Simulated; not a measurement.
## Geometry relaxation of NiAgRuAu (part 1 of 5)

System: NiAgRuAu (P1, 16 atoms in the cell).
Method: DFT r2SCAN, scalar-relativistic, plane waves, PAW.

The structure was built on a prototype by a generator; it need not be a known phase. The run did not end well. It belongs to a series of runs on one base structure; here: elements placed on the hcp lattice at random. Figures and captions count atoms from 1; the log counts them from 0 in places.

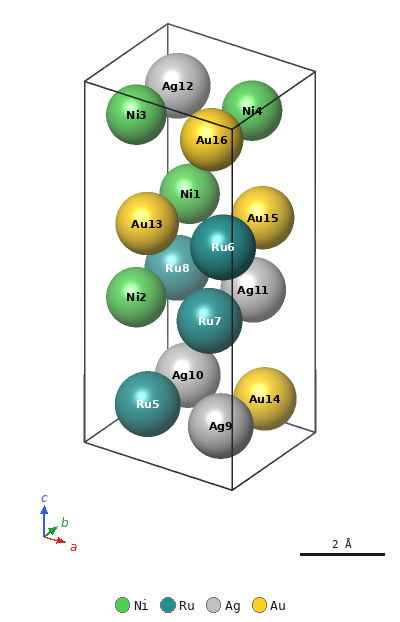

Figure 1. The input geometry (spheres-only view of the cell of the calculation, seen slightly off an axis; atoms are numbered from 1 in the order of the input).

The input
```yaml
crystal:
  lattice:
    - [2.7948484, -4.8408194, 0.0]
    - [2.7948484, 4.8408194, 0.0]
    - [0.0, 0.0, 8.94351488]
  atoms:
    - { symbol: Ni, position: [0.3359990027, 0.6664155912, 0.6265283375], spin: 2.0 }
    - { symbol: Ni, position: [0.164591341, 0.3302873953, 0.3711756054], spin: 2.0 }
    - { symbol: Ni, position: [0.1635635251, 0.3316094818, 0.8764628769], spin: 2.0 }
    - { symbol: Ni, position: [0.666166132, 0.8312170397, 0.8745187224], spin: 2.0 }
    - { symbol: Ru, position: [0.3355118562, 0.1638032842, 0.1242020179] }
    - { symbol: Ru, position: [0.8433227144, 0.168610913, 0.6250100764] }
    - { symbol: Ru, position: [0.6593860638, 0.3321349927, 0.3707649412] }
    - { symbol: Ru, position: [0.1640083243, 0.8257445335, 0.3733834872] }
    - { symbol: Ag, position: [0.8304432971, 0.1627882148, 0.129340079] }
    - { symbol: Ag, position: [0.3256406208, 0.6627301235, 0.1236807743] }
    - { symbol: Ag, position: [0.6680104265, 0.8416108538, 0.376681191] }
    - { symbol: Ag, position: [0.1619465446, 0.8323297876, 0.8760854558] }
    - { symbol: Au, position: [0.3329078229, 0.161959554, 0.6245110315] }
    - { symbol: Au, position: [0.8422524687, 0.672127305, 0.1247726923] }
    - { symbol: Au, position: [0.8323037628, 0.6631025896, 0.6268944078] }
    - { symbol: Au, position: [0.6723448804, 0.3342831116, 0.8742782341] }
  symmetry: { detect: false }
basis:
  ecutwfc: 500
kpoints:
  mp_grid: { grid: [3, 3, 2], shift: [0.0, 0.0, 0.5] }
hamiltonian:
  xc: r2scan
scf:
  occupations: { method: gaussian, width: 0.1 }
  lower_state_search: "off"
output:
  forces: true
  stress: true
  eigenvalues: true
  populations: true
magnetization:
  spin_polarized: true
relax:
  adjacent_minimum: "off"
  f_tol: 0.04
  max_steps: 50
  cell: { stress_tol: 0.3 }
```

Machine: 4 threads of Arm Neoverse V1, 24 GiB of memory available, shared host.

Launch command:
```bash
dft run input.yaml --threads 4 --pin off --max-ram 9216MiB --backend cpu --events-out ev --progress --plain --runs-dir out
```

What the program printed
```
Engine: dft, aarch64-unknown-linux-gnu
Pseudopotentials: kind: paw
Pseudopotential: Ni, paw, valence charge 18, recommended cutoff 500 eV (meta_gga), Ni.paw
Pseudopotential: Ru, paw, valence charge 16, recommended cutoff 500 eV (meta_gga), Ru.paw
Pseudopotential: Ag, paw, valence charge 19, recommended cutoff 500 eV (meta_gga), Ag.paw
Pseudopotential: Au, paw, valence charge 19, recommended cutoff 500 eV (meta_gga), Au.paw
Functional definition: r2SCAN
  parameter k0 = 0.174
  parameter k1 = 0.065
  parameter a1 = 4.9479
  exchange = r2scan_x(k0 = k0, k1 = k1, a1 = a1)
  correlation = r2scan_c
Crystal: 16 atoms, lattice volume = 242.000 Å³
Basis set: ecut = 500 eV, 6123 PW (Γ), exchange–correlation on 180×180×288 points (64 copies of the dense FFT grid, shifted against one another)
Bands: 178, of which v1, the nominal top of the filled ones, is band 144 counted from 1 (143 counted from 0)
Symmetry: 1 space group operations
k-points: 9 of 18 (time reversal used)
Non-local potential: Ni, projectors of the file, l = 0: 3, l = 1: 2, l = 2: 3, l = 3: 1
Non-local potential: Ru, projectors of the file, l = 0: 3, l = 1: 2, l = 2: 2, l = 3: 1
Non-local potential: Ag, projectors of the file, l = 0: 3, l = 1: 2, l = 2: 2, l = 3: 1
Non-local potential: Au, projectors of the file, l = 0: 3, l = 1: 2, l = 2: 2, l = 3: 1
PAW form: soft (Blöchl's): semilocal exchange-correlation on the pseudo side does not see the compensation charge
PAW frozen core: Ni, regenerated for the run's functional (the file was generated under x = pbe(κ = 0.804, μ = 0.2195149727645171), c = pbe(β = 0.06672455060314922))
PAW frozen core: Ru, regenerated for the run's functional (the file was generated under x = pbe(κ = 0.804, μ = 0.2195149727645171), c = pbe(β = 0.06672455060314922))
PAW frozen core: Ag, regenerated for the run's functional (the file was generated under x = pbe(κ = 0.804, μ = 0.2195149727645171), c = pbe(β = 0.06672455060314922))
PAW frozen core: Au, regenerated for the run's functional (the file was generated under x = pbe(κ = 0.804, μ = 0.2195149727645171), c = pbe(β = 0.06672455060314922))
PAW one-centre angular grid: Ni, 590 points (default); XC on 160 Gauss nodes
PAW one-centre angular grid: Ru, 590 points (default); XC on 160 Gauss nodes
PAW one-centre angular grid: Ag, 590 points (default); XC on 160 Gauss nodes
PAW one-centre angular grid: Au, 590 points (default); XC on 160 Gauss nodes
Initial density: superposition of atomic densities (chi_scale 0.1, normalization cell, long waves kept (reshape's long-wave potential 0.41 eV rms))
Starting moments: Σ|m| = 8 μB on 4 of 16 sites
Initial wavefunctions: pseudopotential atomic-orbital guess
Functional: x = r2scan, c = r2scan; τ floored in thin density (d = 2e-4 eV/Å³)
```

The r2SCAN cell relaxation behind this (16 atoms in its input) was stopped at its time limit after 16 min of wall time on 4 threads of Arm Neoverse V1. The machine was shared, and the program was a development build.
